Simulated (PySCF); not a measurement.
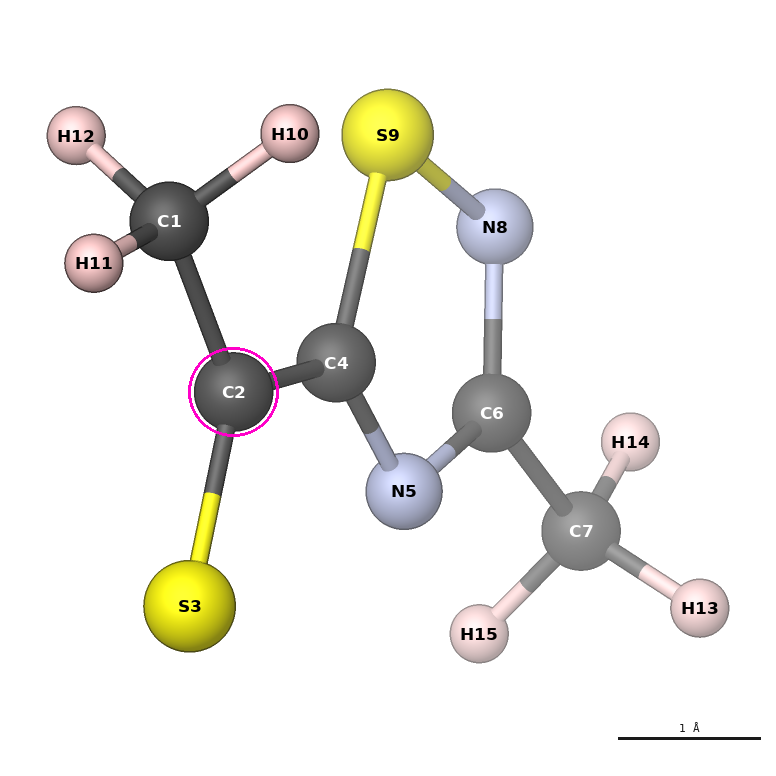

Orthographic view. Atoms fade into the background with distance from the viewer. Geometry: an end point of a reaction path computed with GFN2-xTB.

### Which atoms are bonded to the circled atom?

The circled atom is C2; it is bonded to C1, S3, C4.

### Which two atoms are farthest apart in space?

H11 and H14, 7.69 Å.

### What is the shortest path along bonds from the circled atom to H14?

C2–C4–N5–C6–C7–H14, 5 bonds; through space the two are 5.67 Å apart.

### Of N8 and S9, which is nearer the viewer?

S9; the bond to N8 points away from the viewer, so it looks shorter than its 1.62 Å.

Cost: the PBE0/pcSseg-1 NMR shielding run behind this (15 atoms in its input) took 29 s on one thread of Arm Neoverse V2, with a peak memory of 0.94 GiB. The host was shared with other jobs.
